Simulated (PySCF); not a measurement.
## Electronic structure of C6H6FeO4Te (Fe(TeMe2)(CO)4) in real space

```xyz
18

Fe    0.4029    0.6032   -1.2341
Te    0.2970    0.5633    1.2989
C     0.8928   -1.4475    1.7430
C    -1.7807    0.2059    1.6890
H     0.2960   -2.1344    1.1298
H     0.7533   -1.6458    2.8134
H     1.9543   -1.5326    1.4754
H    -2.1136   -0.6458    1.0826
H    -1.9222    0.0104    2.7598
H    -2.3255    1.1119    1.3932
C     0.4609    0.6283   -2.9896
O     0.4935    0.6404   -4.1339
C     2.1674    0.4658   -1.1113
O     3.3110    0.3641   -1.0428
C    -0.3194    2.2259   -1.1905
O    -0.7894    3.2754   -1.1749
C    -0.5949   -0.8584   -1.2366
O    -1.2398   -1.8132   -1.1936
```

Geometry: PBE0-D3(BJ)/def2-SVP; core potentials replace the inner electrons of Te.

Level of theory: PySCF 2.14.0, PBE0/def2-SVPD, SCF density, gas phase, scalar-relativistic core potentials on the heavy atoms.

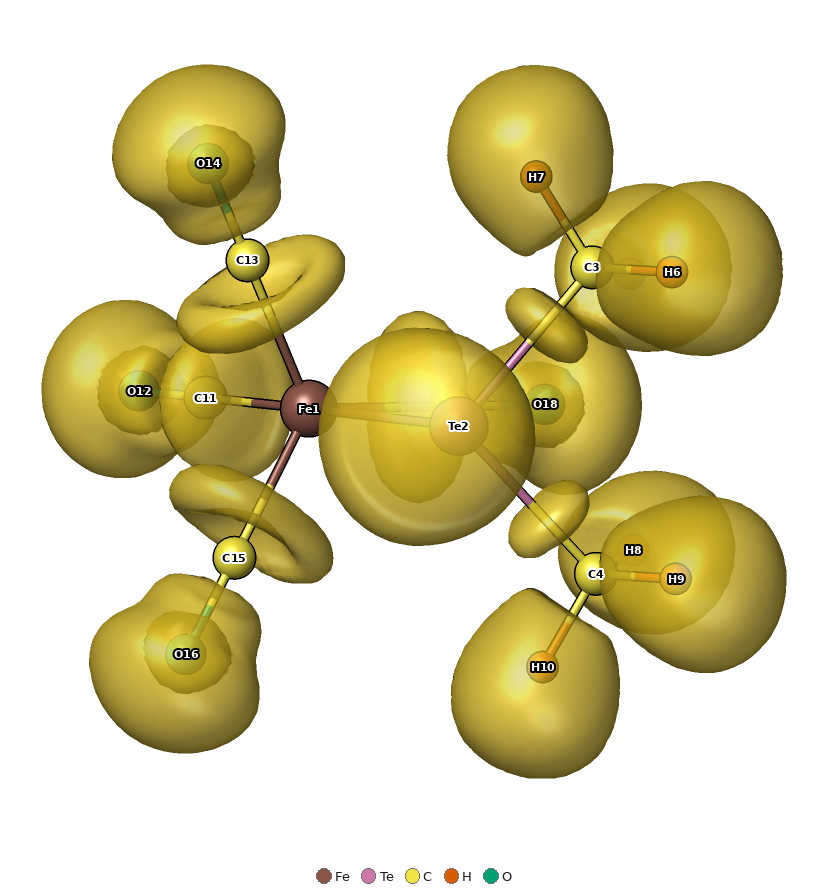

Figure 1. Isosurface of the ELF at 0.75 (yellow), seen at a tilt. Core shells and regions of very low density are left out.

### Where are the electrons localised?

The ELF exceeds this value in two regions between bonded C–Te atoms (shared pairs), six regions around hydrogen nuclei, four lobes of the valence shell of C pointing towards Fe (polar bonds), four regions on O in which the atom's valence shell and bonds are merged and one lobe on Te, pointing away from the bonds (lone pairs). Along the contacts the grid gives the following. C–O (1.14 Å): the ELF peaks at about 0.85 between the atoms; a short, multiple covalent bond. C–Fe (1.76 Å): the ELF peaks at about 0.85 in the valence shell of C, 0.5 Å from its nucleus, and is about 0.25 at the midpoint.

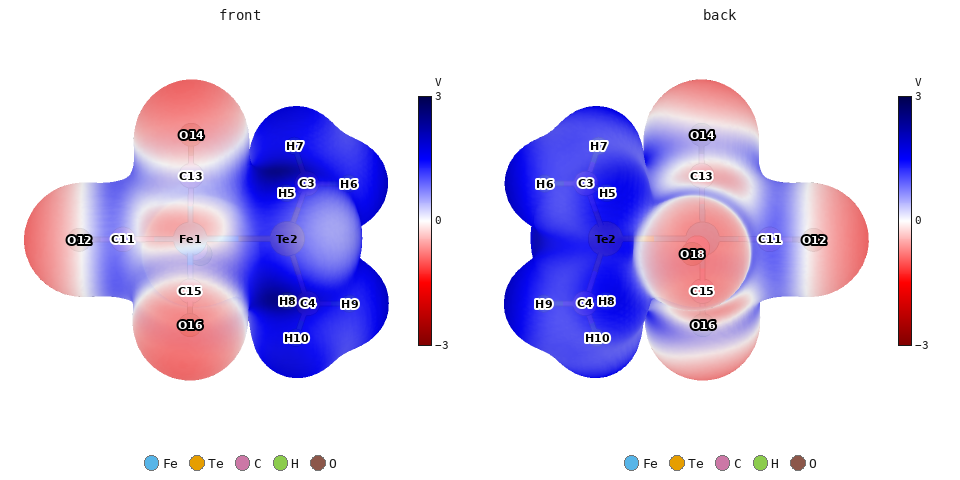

Figure 2. The electrostatic potential painted on the density surface at 0.004 e/bohr³, seen from the front and from behind; red is negative and blue positive.

### Describe the electrostatic potential map.

The most negative region (about −0.9 V) lies over O12, O14 and O16, the most positive (about +2.4 V) over Te2.

### What dipole moment does the calculation give?

Its dipole moment is 5.36 D.

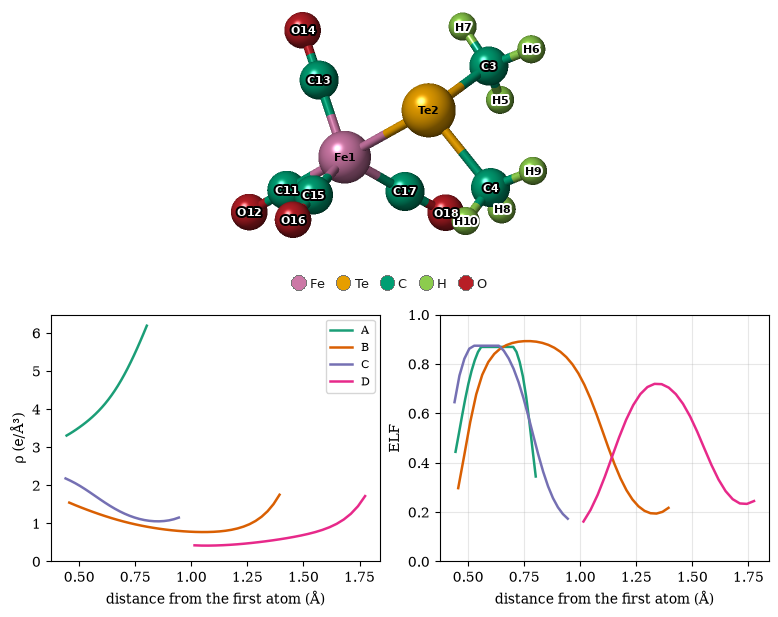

Figure 3. Electron density and ELF along straight lines between neighbouring atoms. The curves leave out the atomic cores. The structure is drawn too.

### Which curve belongs to which contact (C–Fe, C–O, C–Te and Fe–Te)? The first atom named is at distance zero.

Curve A: C–O (1.14 Å): ρ at the midpoint is about 3.9 e/Å³; the ELF peaks at about 0.85 between the atoms; a short, multiple covalent bond. Curve B: C–Te (2.14 Å): ρ is about 0.77 e/Å³ halfway; the ELF peaks at about 0.90 between the atoms (a shared electron pair). Curve C: C–Fe (1.76 Å): ρ is about 1.1 e/Å³ halfway; the ELF peaks at about 0.85 in the valence shell of C, 0.5 Å from its nucleus, and is about 0.25 at the midpoint. Curve D: Fe–Te (2.54 Å): ρ at the midpoint is about 0.49 e/Å³, with its minimum of 0.42 e/Å³ about 1.1 Å from Fe; the ELF peaks at about 0.70 between the atoms.

The TDDFT PBE0/def2-SVPD run behind this (18 atoms in its input) took 4.1 min (wall time) on one thread of Arm Neoverse V2, with a peak memory of 1.6 GiB. The host was shared, so the time is rough.
